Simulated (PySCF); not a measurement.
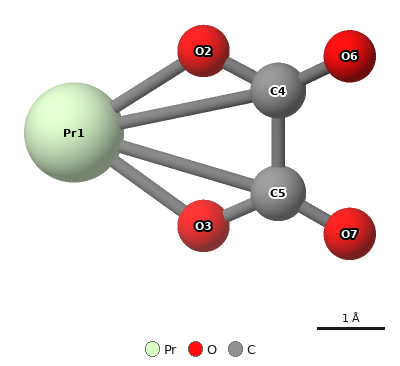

This is the input geometry for a relaxation of PrC2O4 (charge +2). Style: ball-and-stick. Shown at a tilt.

All numbers below come from PySCF 2.14.0, RKS PBE0, Pr lcecp-2-SVP with ECP47, O def2-SVP, C def2-SVP; non-relativistic Hamiltonian with scalar-relativistic core potentials; density fitting.

Input
```
mol = gto.M(atom='''
Pr     0.00000     0.00000    -1.20066
O      1.33000    -0.00000     0.79114
O     -1.33000     0.00000     0.79114
C      0.78000    -0.00000     1.94114
C     -0.78000     0.00000     1.94114
O      1.35000    -0.00000     3.04114
O     -1.35000     0.00000     3.04114''',
    basis={'Pr': 'lcecp-2-SVP', 'O': 'def2-SVP', 'C': 'def2-SVP'},
    ecp={'Pr': 'lcecp-2-SVP'},
    charge=2, spin=0)
mf = dft.RKS(mol, xc='PBE0')
mf.grids.atom_grid = (50, 194)  # f atoms: at least (60, 302), unpruned
mf = mf.density_fit()  # Pr AutoAux, O def2-universal-JKFIT, C def2-universal-JKFIT
mf.conv_tol = 1e-08; mf.max_cycle = 55
mf.kernel(dm0)
# quasi-Newton relaxation in Cartesian coordinates to a largest gradient under 0.00045 Eh/bohr, steps kept in the point group
```

Run as
```bash
OMP_NUM_THREADS=2 python run.py
```

**Predict the outcome.**

Pr1 moves most after the best rigid fit: 0.32 Å. Largest moves by element: Pr 0.32 Å, O 0.19 Å, C 0.09 Å. Some distances before and after: Pr1–O2 2.395 → 1.951 Å, Pr1–C4 3.237 → 3.019 Å, O2–C4 1.275 → 1.465 Å, C4–O6 1.239 → 1.154 Å. Bond angles that change, for instance: C5–C4–O6 117.4° → 128.0°, O2–Pr1–O3 67.5° → 77.8°, Pr1–C4–O6 166.6° → 157.0°. The energy falls by 3.747 eV in 8 geometry steps. Largest force component: 6.6 eV/Å at the start, 0.0067 eV/Å at the end.

The structure at the end:

```xyz
7

Pr    0.0000    0.0000   -0.8816
O     1.2245    0.0000    0.6372
O    -1.2245    0.0000    0.6372
C     0.7826    0.0000    2.0339
C    -0.7826    0.0000    2.0339
O     1.4935    0.0000    2.9428
O    -1.4935    0.0000    2.9428
```

The end point in the same view:

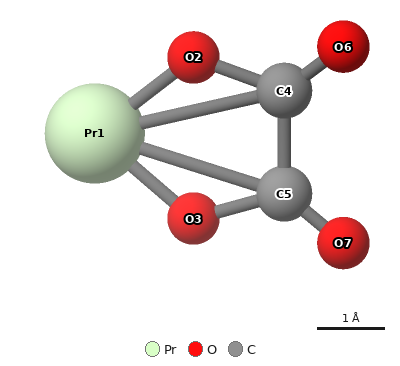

Run time: the PySCF run behind this (7 atoms in its input) took 58 s of wall time on 2 threads of Arm Neoverse V1. The host was shared with other jobs, which can slow a run.
